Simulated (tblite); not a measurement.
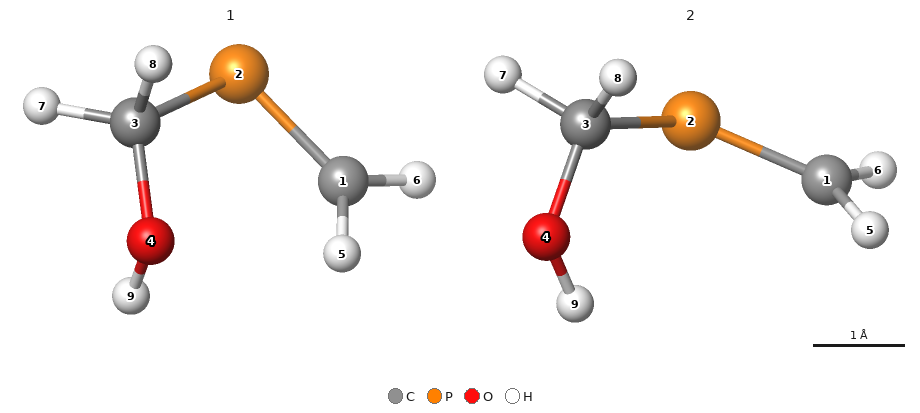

Two geometries of C₂H₅OP, drawn at one scale. One is the start of a relaxation, the other its converged end. The picture is a ball-and-stick view, seen at a tilt.

Theory: GFN2-xTB geometry optimisation, gas phase in tblite. 

### Which one is relaxed?

Structure 1 is the relaxed one. The energy falls by 0.885 eV in 70 geometry steps. The largest move after the best rigid fit is that of H5, 0.80 Å. Largest moves by element: H 0.80 Å, O 0.72 Å, P 0.53 Å, C 0.27 Å. Some distances before and after: P2–C3 1.816 → 1.896 Å, O4–H9 0.996 → 0.964 Å, C1–H5 1.104 → 1.079 Å, C3–O4 1.376 → 1.397 Å. Among the angles between lasting bonds that change: C1–P2–C3 128.1° → 101.2°, P2–C3–H8 114.4° → 107.3°, O4–C3–H7 105.6° → 111.6°. Groups turn about C3–O4 by about 55°, P2–C3 by about 40°.

Run time: the GFN2-xTB geometry optimisation behind this (9 atoms in its input) needed 0.22 s (wall time) on one thread of Arm Neoverse V1, with a peak memory of 0.18 GiB. The host was shared with other jobs.
